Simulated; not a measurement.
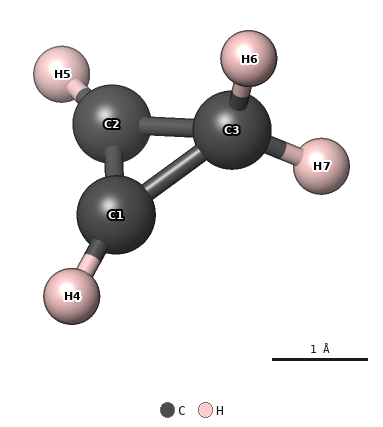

The starting structure (ball-and-stick view, seen at a tilt; atoms are numbered from 1 in the order of the input).

## Run report: C₃H₄, molecular dynamics (part 1 of 2)

System: C₃H₄.
Method: RKS PBE/def2-SVP.

It belongs to a series of runs on one base structure; here: dynamics from the start. Figures and captions count atoms from 1; the log counts them from 0 in places.

**Input**
```yaml
crystal:
  periodic: [false, false, false]
  atoms:
    - { symbol: C, position_ang: [-0.754589, -0.262786, -0.386885] }
    - { symbol: C, position_ang: [0.228462, 0.557707, -0.65568] }
    - { symbol: C, position_ang: [0.351686, -0.207817, 0.642754] }
    - { symbol: H, position_ang: [-1.713955, -0.7145, -0.660211] }
    - { symbol: H, position_ang: [0.69362, 1.294922, -1.318453] }
    - { symbol: H, position_ang: [0.181874, 0.311811, 1.609421] }
    - { symbol: H, position_ang: [1.074201, -1.047336, 0.723354] }
basis:
  gaussian: { orbitals: def2-SVP }
hamiltonian:
  xc: pbe
md:
  timestep: 0.25
  n_steps: 100
  ensemble: nve_milne
  temperature: 200.0
  initial_velocities: maxwell_boltzmann
  seed: 935891
scf:
  lower_state_search: "off"
```

Run on 1 thread of AMD EPYC (Zen 3), 189 GiB of memory available, shared host.

Launch command:
```bash
dft run input.yaml --threads 1 --pin off --max-ram 2048MiB --backend cpu --events-out ev --progress --plain --runs-dir out
```

**Log**
```
Engine: dft, x86_64-unknown-linux-gnu
Functional definition: PBE
  parameter kappa = 0.804
  parameter beta = 0.06672455060314922
  exchange = pbe_x(kappa = kappa, mu = beta*pi^2/3)
  correlation = pbe_c(beta = beta)
these checks for a lower state are left out or cut short: stability, starts, cluster_reference, orbital_swaps, neighbouring_geometries, increment
706 factors; their error is unknown
mean field evaluation 1: about -3160.2831 eV, gradient 4.8e1 eV
mean field evaluation 2: about -3153.5578 eV, gradient 7.1e1 eV
mean field evaluation 4: about -3166.8182 eV, gradient 3.4e0 eV
mean field evaluation 8: about -3166.8038 eV, gradient 7.3e-2 eV
mean field evaluation 16: about -3166.8038 eV, gradient 1.5e-5 eV
mean field -3166.80380332 eV, -116.3778932352 hartree, gradient 3.8e-6 eV, S^2 0.000000; 0 other end points of the search recorded, 0 dependent functions left out
the calculation of the forces begins
reference -3166.80382807 eV, -116.3778941449 hartree; 11, 11 occupied and 51, 51 virtual orbitals, 706 factors
md step     0: t =     0.00 fs  T =   200.0 K  F+E_penalty+E_count = -3166.80380332 eV  E_kin = 0.129260 eV  conserved = -3166.67454332 eV  (15 SCF iters)
these checks for a lower state are left out or cut short: stability, starts, cluster_reference, orbital_swaps, neighbouring_geometries, increment
706 factors; their error is unknown
mean field -3166.80288115 eV, -116.3778593460 hartree, gradient 2.0e-6 eV, S^2 0.000000; 0 other end points of the search recorded, 0 dependent functions left out
the calculation of the forces begins
reference -3166.80290589 eV, -116.3778602554 hartree; 11, 11 occupied and 51, 51 virtual orbitals, 706 factors
md step     1: t =     0.25 fs  T =   198.6 K  F+E_penalty+E_count = -3166.80288115 eV  E_kin = 0.128341 eV  conserved = -3166.67454051 eV  (20 SCF iters)
[... from here on the SCF iterations and repeated set-up lines of each step are left out, up to the last step ...]
md step     2: t =     0.50 fs  T =   194.4 K  F+E_penalty+E_count = -3166.80018308 eV  E_kin = 0.125640 eV  conserved = -3166.67454260 eV  (21 SCF iters)
md step     3: t =     0.75 fs  T =   187.8 K  F+E_penalty+E_count = -3166.79589252 eV  E_kin = 0.121348 eV  conserved = -3166.67454490 eV  (21 SCF iters)
md step     4: t =     1.00 fs  T =   179.1 K  F+E_penalty+E_count = -3166.79031582 eV  E_kin = 0.115773 eV  conserved = -3166.67454309 eV  (21 SCF iters)
md step     5: t =     1.25 fs  T =   169.1 K  F+E_penalty+E_count = -3166.78385897 eV  E_kin = 0.109316 eV  conserved = -3166.67454274 eV  (20 SCF iters)
md step     6: t =     1.50 fs  T =   158.5 K  F+E_penalty+E_count = -3166.77699157 eV  E_kin = 0.102447 eV  conserved = -3166.67454470 eV  (20 SCF iters)
md step     7: t =     1.75 fs  T =   148.0 K  F+E_penalty+E_count = -3166.77019971 eV  E_kin = 0.095656 eV  conserved = -3166.67454362 eV  (20 SCF iters)
md step     8: t =     2.00 fs  T =   138.3 K  F+E_penalty+E_count = -3166.76393602 eV  E_kin = 0.089393 eV  conserved = -3166.67454346 eV  (21 SCF iters)
md step     9: t =     2.25 fs  T =   130.0 K  F+E_penalty+E_count = -3166.75857118 eV  E_kin = 0.084027 eV  conserved = -3166.67454441 eV  (21 SCF iters)
md step    10: t =     2.50 fs  T =   123.5 K  F+E_penalty+E_count = -3166.75435144 eV  E_kin = 0.079807 eV  conserved = -3166.67454398 eV  (21 SCF iters)
md step    11: t =     2.75 fs  T =   118.9 K  F+E_penalty+E_count = -3166.75137483 eV  E_kin = 0.076831 eV  conserved = -3166.67454385 eV  (21 SCF iters)
md step    12: t =     3.00 fs  T =   116.1 K  F+E_penalty+E_count = -3166.74958366 eV  E_kin = 0.075040 eV  conserved = -3166.67454355 eV  (21 SCF iters)
md step    13: t =     3.25 fs  T =   114.9 K  F+E_penalty+E_count = -3166.74877469 eV  E_kin = 0.074231 eV  conserved = -3166.67454400 eV  (21 SCF iters)
md step    14: t =     3.50 fs  T =   114.6 K  F+E_penalty+E_count = -3166.74863143 eV  E_kin = 0.074087 eV  conserved = -3166.67454408 eV  (21 SCF iters)
md step    15: t =     3.75 fs  T =   114.8 K  F+E_penalty+E_count = -3166.74876560 eV  E_kin = 0.074223 eV  conserved = -3166.67454269 eV  (21 SCF iters)
md step    16: t =     4.00 fs  T =   114.8 K  F+E_penalty+E_count = -3166.74876483 eV  E_kin = 0.074221 eV  conserved = -3166.67454393 eV  (22 SCF iters)
md step    17: t =     4.25 fs  T =   114.0 K  F+E_penalty+E_count = -3166.74824273 eV  E_kin = 0.073699 eV  conserved = -3166.67454414 eV  (22 SCF iters)
md step    18: t =     4.50 fs  T =   111.9 K  F+E_penalty+E_count = -3166.74687986 eV  E_kin = 0.072338 eV  conserved = -3166.67454208 eV  (22 SCF iters)
md step    19: t =     4.75 fs  T =   108.2 K  F+E_penalty+E_count = -3166.74445468 eV  E_kin = 0.069911 eV  conserved = -3166.67454385 eV  (22 SCF iters)
md step    20: t =     5.00 fs  T =   102.6 K  F+E_penalty+E_count = -3166.74086257 eV  E_kin = 0.066318 eV  conserved = -3166.67454417 eV  (22 SCF iters)
md step    21: t =     5.25 fs  T =    95.3 K  F+E_penalty+E_count = -3166.73612020 eV  E_kin = 0.061578 eV  conserved = -3166.67454192 eV  (22 SCF iters)
md step    22: t =     5.50 fs  T =    86.4 K  F+E_penalty+E_count = -3166.73035876 eV  E_kin = 0.055815 eV  conserved = -3166.67454384 eV  (22 SCF iters)
md step    23: t =     5.75 fs  T =    76.2 K  F+E_penalty+E_count = -3166.72380727 eV  E_kin = 0.049263 eV  conserved = -3166.67454423 eV  (22 SCF iters)
md step    24: t =     6.00 fs  T =    65.3 K  F+E_penalty+E_count = -3166.71676849 eV  E_kin = 0.042226 eV  conserved = -3166.67454209 eV  (22 SCF iters)
md step    25: t =     6.25 fs  T =    54.2 K  F+E_penalty+E_count = -3166.70959327 eV  E_kin = 0.035050 eV  conserved = -3166.67454372 eV  (22 SCF iters)
md step    26: t =     6.50 fs  T =    43.5 K  F+E_penalty+E_count = -3166.70264999 eV  E_kin = 0.028106 eV  conserved = -3166.67454396 eV  (22 SCF iters)
md step    27: t =     6.75 fs  T =    33.7 K  F+E_penalty+E_count = -3166.69629766 eV  E_kin = 0.021755 eV  conserved = -3166.67454259 eV  (22 SCF iters)
md step    28: t =     7.00 fs  T =    25.2 K  F+E_penalty+E_count = -3166.69086184 eV  E_kin = 0.016318 eV  conserved = -3166.67454359 eV  (22 SCF iters)
md step    29: t =     7.25 fs  T =    18.7 K  F+E_penalty+E_count = -3166.68661184 eV  E_kin = 0.012068 eV  conserved = -3166.67454370 eV  (22 SCF iters)
md step    30: t =     7.50 fs  T =    14.2 K  F+E_penalty+E_count = -3166.68374466 eV  E_kin = 0.009201 eV  conserved = -3166.67454319 eV  (22 SCF iters)
md step    31: t =     7.75 fs  T =    12.1 K  F+E_penalty+E_count = -3166.68237444 eV  E_kin = 0.007831 eV  conserved = -3166.67454337 eV  (22 SCF iters)
md step    32: t =     8.00 fs  T =    12.3 K  F+E_penalty+E_count = -3166.68252444 eV  E_kin = 0.007981 eV  conserved = -3166.67454335 eV  (22 SCF iters)
md step    33: t =     8.25 fs  T =    14.8 K  F+E_penalty+E_count = -3166.68412687 eV  E_kin = 0.009583 eV  conserved = -3166.67454379 eV  (22 SCF iters)
md step    34: t =     8.50 fs  T =    19.3 K  F+E_penalty+E_count = -3166.68702844 eV  E_kin = 0.012485 eV  conserved = -3166.67454310 eV  (22 SCF iters)
md step    35: t =     8.75 fs  T =    25.5 K  F+E_penalty+E_count = -3166.69099831 eV  E_kin = 0.016455 eV  conserved = -3166.67454299 eV  (22 SCF iters)
md step    36: t =     9.00 fs  T =    32.8 K  F+E_penalty+E_count = -3166.69574355 eV  E_kin = 0.021199 eV  conserved = -3166.67454411 eV  (22 SCF iters)
md step    37: t =     9.25 fs  T =    40.8 K  F+E_penalty+E_count = -3166.70092993 eV  E_kin = 0.026387 eV  conserved = -3166.67454268 eV  (22 SCF iters)
md step    38: t =     9.50 fs  T =    49.0 K  F+E_penalty+E_count = -3166.70620286 eV  E_kin = 0.031660 eV  conserved = -3166.67454265 eV  (22 SCF iters)
md step    39: t =     9.75 fs  T =    56.7 K  F+E_penalty+E_count = -3166.71121444 eV  E_kin = 0.036670 eV  conserved = -3166.67454458 eV  (22 SCF iters)
md step    40: t =    10.00 fs  T =    63.6 K  F+E_penalty+E_count = -3166.71565210 eV  E_kin = 0.041109 eV  conserved = -3166.67454265 eV  (22 SCF iters)
md step    41: t =    10.25 fs  T =    69.2 K  F+E_penalty+E_count = -3166.71926443 eV  E_kin = 0.044722 eV  conserved = -3166.67454258 eV  (22 SCF iters)
md step    42: t =    10.50 fs  T =    73.2 K  F+E_penalty+E_count = -3166.72188581 eV  E_kin = 0.047341 eV  conserved = -3166.67454480 eV  (22 SCF iters)
md step    43: t =    10.75 fs  T =    75.7 K  F+E_penalty+E_count = -3166.72345560 eV  E_kin = 0.048913 eV  conserved = -3166.67454280 eV  (22 SCF iters)
md step    44: t =    11.00 fs  T =    76.6 K  F+E_penalty+E_count = -3166.72402824 eV  E_kin = 0.049486 eV  conserved = -3166.67454268 eV  (22 SCF iters)
md step    45: t =    11.25 fs  T =    76.2 K  F+E_penalty+E_count = -3166.72377357 eV  E_kin = 0.049229 eV  conserved = -3166.67454476 eV  (22 SCF iters)
md step    46: t =    11.50 fs  T =    74.9 K  F+E_penalty+E_count = -3166.72296367 eV  E_kin = 0.048421 eV  conserved = -3166.67454307 eV  (22 SCF iters)
md step    47: t =    11.75 fs  T =    73.3 K  F+E_penalty+E_count = -3166.72194901 eV  E_kin = 0.047406 eV  conserved = -3166.67454305 eV  (22 SCF iters)
md step    48: t =    12.00 fs  T =    72.1 K  F+E_penalty+E_count = -3166.72112253 eV  E_kin = 0.046578 eV  conserved = -3166.67454452 eV  (22 SCF iters)
md step    49: t =    12.25 fs  T =    71.7 K  F+E_penalty+E_count = -3166.72087526 eV  E_kin = 0.046332 eV  conserved = -3166.67454353 eV  (22 SCF iters)
md step    50: t =    12.50 fs  T =    72.7 K  F+E_penalty+E_count = -3166.72155221 eV  E_kin = 0.047009 eV  conserved = -3166.67454357 eV  (22 SCF iters)
md step    51: t =    12.75 fs  T =    75.6 K  F+E_penalty+E_count = -3166.72340955 eV  E_kin = 0.048866 eV  conserved = -3166.67454404 eV  (22 SCF iters)
md step    52: t =    13.00 fs  T =    80.5 K  F+E_penalty+E_count = -3166.72658052 eV  E_kin = 0.052037 eV  conserved = -3166.67454397 eV  (22 SCF iters)
md step    53: t =    13.25 fs  T =    87.4 K  F+E_penalty+E_count = -3166.73105917 eV  E_kin = 0.056515 eV  conserved = -3166.67454396 eV  (22 SCF iters)
md step    54: t =    13.50 fs  T =    96.2 K  F+E_penalty+E_count = -3166.73669797 eV  E_kin = 0.062155 eV  conserved = -3166.67454328 eV  (22 SCF iters)
md step    55: t =    13.75 fs  T =   106.3 K  F+E_penalty+E_count = -3166.74322232 eV  E_kin = 0.068678 eV  conserved = -3166.67454416 eV  (22 SCF iters)
md step    56: t =    14.00 fs  T =   117.2 K  F+E_penalty+E_count = -3166.75026301 eV  E_kin = 0.075719 eV  conserved = -3166.67454426 eV  (22 SCF iters)
md step    57: t =    14.25 fs  T =   128.2 K  F+E_penalty+E_count = -3166.75739468 eV  E_kin = 0.082852 eV  conserved = -3166.67454258 eV  (21 SCF iters)
md step    58: t =    14.50 fs  T =   138.7 K  F+E_penalty+E_count = -3166.76417998 eV  E_kin = 0.089636 eV  conserved = -3166.67454417 eV  (20 SCF iters)
md step    59: t =    14.75 fs  T =   148.0 K  F+E_penalty+E_count = -3166.77021387 eV  E_kin = 0.095670 eV  conserved = -3166.67454415 eV  (20 SCF iters)
md step    60: t =    15.00 fs  T =   155.7 K  F+E_penalty+E_count = -3166.77515837 eV  E_kin = 0.100616 eV  conserved = -3166.67454190 eV  (21 SCF iters)
md step    61: t =    15.25 fs  T =   161.3 K  F+E_penalty+E_count = -3166.77876942 eV  E_kin = 0.104225 eV  conserved = -3166.67454401 eV  (21 SCF iters)
md step    62: t =    15.50 fs  T =   164.6 K  F+E_penalty+E_count = -3166.78091344 eV  E_kin = 0.106369 eV  conserved = -3166.67454401 eV  (21 SCF iters)
md step    63: t =    15.75 fs  T =   165.6 K  F+E_penalty+E_count = -3166.78156986 eV  E_kin = 0.107028 eV  conserved = -3166.67454163 eV  (21 SCF iters)
md step    64: t =    16.00 fs  T =   164.4 K  F+E_penalty+E_count = -3166.78082599 eV  E_kin = 0.106282 eV  conserved = -3166.67454397 eV  (21 SCF iters)
md step    65: t =    16.25 fs  T =   161.4 K  F+E_penalty+E_count = -3166.77886213 eV  E_kin = 0.104318 eV  conserved = -3166.67454398 eV  (21 SCF iters)
md step    66: t =    16.50 fs  T =   156.9 K  F+E_penalty+E_count = -3166.77593125 eV  E_kin = 0.101389 eV  conserved = -3166.67454191 eV  (21 SCF iters)
md step    67: t =    16.75 fs  T =   151.3 K  F+E_penalty+E_count = -3166.77233591 eV  E_kin = 0.097792 eV  conserved = -3166.67454386 eV  (20 SCF iters)
md step    68: t =    17.00 fs  T =   145.2 K  F+E_penalty+E_count = -3166.76840187 eV  E_kin = 0.093858 eV  conserved = -3166.67454387 eV  (21 SCF iters)
md step    69: t =    17.25 fs  T =   139.1 K  F+E_penalty+E_count = -3166.76445367 eV  E_kin = 0.089911 eV  conserved = -3166.67454244 eV  (21 SCF iters)
md step    70: t =    17.50 fs  T =   133.5 K  F+E_penalty+E_count = -3166.76079250 eV  E_kin = 0.086249 eV  conserved = -3166.67454365 eV  (21 SCF iters)
md step    71: t =    17.75 fs  T =   128.6 K  F+E_penalty+E_count = -3166.75767447 eV  E_kin = 0.083131 eV  conserved = -3166.67454366 eV  (21 SCF iters)
md step    72: t =    18.00 fs  T =   124.9 K  F+E_penalty+E_count = -3166.75529498 eV  E_kin = 0.080752 eV  conserved = -3166.67454309 eV  (21 SCF iters)
md step    73: t =    18.25 fs  T =   122.6 K  F+E_penalty+E_count = -3166.75377768 eV  E_kin = 0.079234 eV  conserved = -3166.67454335 eV  (21 SCF iters)
md step    74: t =    18.50 fs  T =   121.6 K  F+E_penalty+E_count = -3166.75316500 eV  E_kin = 0.078622 eV  conserved = -3166.67454338 eV  (21 SCF iters)
md step    75: t =    18.75 fs  T =   122.0 K  F+E_penalty+E_count = -3166.75341665 eV  E_kin = 0.078873 eV  conserved = -3166.67454364 eV  (21 SCF iters)
md step    76: t =    19.00 fs  T =   123.6 K  F+E_penalty+E_count = -3166.75441350 eV  E_kin = 0.079871 eV  conserved = -3166.67454289 eV  (21 SCF iters)
md step    77: t =    19.25 fs  T =   126.0 K  F+E_penalty+E_count = -3166.75596279 eV  E_kin = 0.081420 eV  conserved = -3166.67454296 eV  (21 SCF iters)
md step    78: t =    19.50 fs  T =   128.8 K  F+E_penalty+E_count = -3166.75781247 eV  E_kin = 0.083268 eV  conserved = -3166.67454421 eV  (21 SCF iters)
md step    79: t =    19.75 fs  T =   131.7 K  F+E_penalty+E_count = -3166.75966941 eV  E_kin = 0.085127 eV  conserved = -3166.67454257 eV  (20 SCF iters)
md step    80: t =    20.00 fs  T =   134.1 K  F+E_penalty+E_count = -3166.76121971 eV  E_kin = 0.086677 eV  conserved = -3166.67454270 eV  (20 SCF iters)
md step    81: t =    20.25 fs  T =   135.6 K  F+E_penalty+E_count = -3166.76215489 eV  E_kin = 0.087610 eV  conserved = -3166.67454460 eV  (20 SCF iters)
md step    82: t =    20.50 fs  T =   135.6 K  F+E_penalty+E_count = -3166.76219929 eV  E_kin = 0.087657 eV  conserved = -3166.67454236 eV  (21 SCF iters)
md step    83: t =    20.75 fs  T =   134.0 K  F+E_penalty+E_count = -3166.76113628 eV  E_kin = 0.086594 eV  conserved = -3166.67454254 eV  (21 SCF iters)
md step    84: t =    21.00 fs  T =   130.4 K  F+E_penalty+E_count = -3166.75883357 eV  E_kin = 0.084289 eV  conserved = -3166.67454477 eV  (21 SCF iters)
md step    85: t =    21.25 fs  T =   124.9 K  F+E_penalty+E_count = -3166.75526248 eV  E_kin = 0.080720 eV  conserved = -3166.67454235 eV  (21 SCF iters)
md step    86: t =    21.50 fs  T =   117.5 K  F+E_penalty+E_count = -3166.75050920 eV  E_kin = 0.075966 eV  conserved = -3166.67454273 eV  (21 SCF iters)
md step    87: t =    21.75 fs  T =   108.7 K  F+E_penalty+E_count = -3166.74477502 eV  E_kin = 0.070230 eV  conserved = -3166.67454489 eV  (21 SCF iters)
md step    88: t =    22.00 fs  T =    98.7 K  F+E_penalty+E_count = -3166.73836451 eV  E_kin = 0.063822 eV  conserved = -3166.67454279 eV  (21 SCF iters)
md step    89: t =    22.25 fs  T =    88.4 K  F+E_penalty+E_count = -3166.73166129 eV  E_kin = 0.057118 eV  conserved = -3166.67454305 eV  (21 SCF iters)
md step    90: t =    22.50 fs  T =    78.2 K  F+E_penalty+E_count = -3166.72509204 eV  E_kin = 0.050547 eV  conserved = -3166.67454468 eV  (21 SCF iters)
```

The PBE/def2-SVP dynamics run behind this (7 atoms in its input) took 2.8 min of wall time on one thread of AMD EPYC (Zen 3). The machine was shared with other jobs. The program was a development build.
